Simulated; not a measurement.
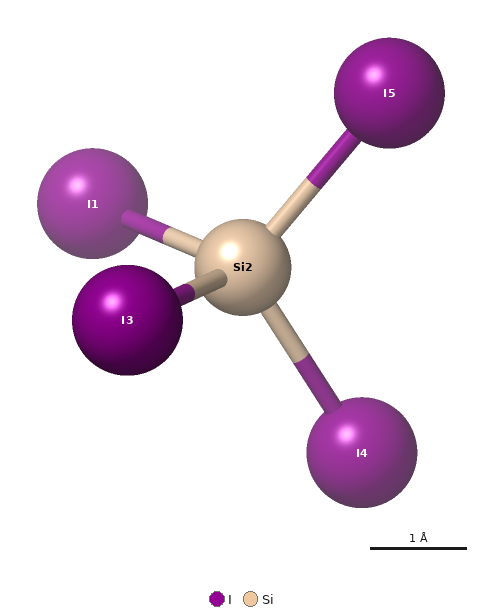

*The input geometry (ball-and-stick view, seen at a tilt; atoms are numbered from 1 in the order of the input).*

## Single-point calculation of SiI4

SiI4, SMILES I[Si](I)(I)I, computed with B97M-V/def2-SVP, RKS, core potentials def2-SVP.

The geometry comes from this level: PBE0-D4/def2-TZVP.

**The program's output**
```
Functional definition: B97M-V
  name "B97M-V"
  parameter cx00 = 1.000
  parameter cx01 = 1.308
  parameter cx02 = 1.901
  parameter cx10 = 0.416
  parameter cx11 = 3.070
  parameter css00 = 1.000
  parameter css02 = -1.855
  parameter css10 = -5.668
  parameter css32 = -20.497
  parameter css42 = -20.364
  parameter cos00 = 1.000
  parameter cos01 = 1.573
  parameter cos03 = -6.298
  parameter cos10 = 2.535
  parameter cos32 = -6.427
  parameter b = 6.0
  parameter c = 0.01
  gx(w, u) = cx00 + cx01*u + cx02*u^2 + (cx10 + cx11*u)*w
  gss(w, u) = css00 + css02*u^2 + css10*w + (css32*w^3 + css42*w^4)*u^2
  gos(w, u) = cos00 + cos01*u + cos03*u^3 + cos10*w + cos32*w^3*u^2
  exchange = spin_sum(e_x_unif_s*gx(b97_w, b97_u_x))
  correlation = spin_sum(e_c_pw_mod_same_spin*gss(b97_w, b97_u_same))
      + integral(e_c_pw_mod_opposite_spin*gos(b97_w_opposite, b97_u_opposite)) + vv10(b, c)
1460 factors; their error is unknown
mean field evaluation 1: about -40278.9059 eV, gradient 7.6e0 eV
mean field evaluation 2: about -40278.8743 eV, gradient 8.8e0 eV
mean field evaluation 4: about -40279.0866 eV, gradient 4.9e-1 eV
mean field evaluation 8: about -40280.2473 eV, gradient 9.0e-2 eV
mean field evaluation 16: about -40280.2475 eV, gradient 2.6e-5 eV
mean field -40280.24745337 eV, -1480.2717909790 hartree, gradient 7.3e-6 eV, S^2 0.000000; 0 other end points of the search recorded, 0 dependent functions left out
reference -40280.24746426 eV, -1480.2717913792 hartree; 57, 57 occupied and 65, 65 virtual orbitals, 1460 factors
Total energy: -40280.24746426 eV, -1480.2717913792 hartree
```

This output came from the following input.

**The input**
```yaml
basis:
  gaussian:
    orbitals: def2-SVP
    final_grid: {core_spheres: 3, valence_spheres: 3, degree: 7}
crystal:
  periodic: [false, false, false]
  atoms:
    - {symbol: I, position_ang: [-1.170950, 0.013800, 2.127270]}
    - {symbol: Si, position_ang: [0.000000, -0.000000, 0.000000]}
    - {symbol: I, position_ang: [2.057060, -1.272080, 0.216610]}
    - {symbol: I, position_ang: [-1.409190, -1.021940, -1.693050]}
    - {symbol: I, position_ang: [0.523090, 2.280220, -0.650830]}
hamiltonian:
  xc: {name: B97M-V}
```

Command:
```bash
dft run input.yaml --threads 1 --pin off --max-ram 3480MiB --events-out events.jsonl --progress --plain --runs-dir runs
```

**Results in brief**

| quantity | value |
| --- | --- |
| outcome | converged |
| total energy | −1480.271791 hartree |
| basis functions | 122 |
| SCF solution under orbital rotations | stable |
| hardware | 1 thread of Arm Neoverse V2, 24 GiB of memory available, shared host |
| wall time | 14 s |
| peak memory | 0.17 GiB |
